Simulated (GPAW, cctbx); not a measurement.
# How the k-point mesh changes the density of ZrN

ZrN, cubic, space group Fm3̄m (No. 225), with a = 4.585 Å. Three structure factors of the conventional cell, by PBE in GPAW, with meshes from 3 × 3 × 3 to 7 × 7 × 7 at a cutoff of 550 eV. The cell and the atoms were relaxed with PBE first.

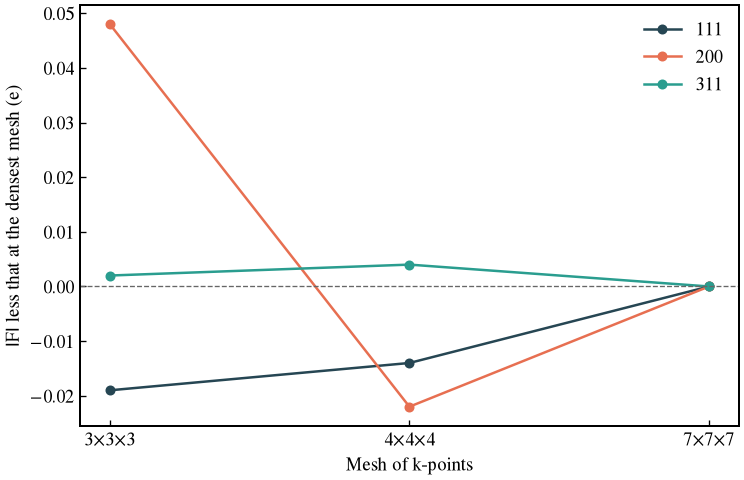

At 3 × 3 × 3 the worst of the three is off by 0.048 e from the last run. At 4 × 4 × 4, the last step before it, the difference is 0.022 e at most. Bonding changes these structure factors by 1.39, 0.80 and 0.26 e.

Unless a measurement is named, the values are calculated.

Run times and hardware (ZrN), on shared hosts:

| program | run | level | atoms | k-mesh | cutoff | hardware | runs | wall time |
| --- | --- | --- | --- | --- | --- | --- | --- | --- |
| GPAW | SCF and density | PBE | 2 | 7×7×7 | 550 eV | 4 MPI ranks of Arm Neoverse N1 | 1 | 10 s |
| cctbx | structure factors | – | – | – | – | 1 thread of Arm Neoverse N1 | 3 | 0.45 to 0.55 s each |
| GPAW | SCF and density | PBE | 2 | 4×4×4 | 550 eV | 4 MPI ranks of Arm Neoverse N1 | 1 | 8.1 s |
| GPAW | SCF and density | PBE | 2 | 3×3×3 | 550 eV | 4 MPI ranks of Arm Neoverse N1 | 1 | 7.5 s |

Each time is that of one step. Some steps read the files of earlier runs, which need not all be listed here.
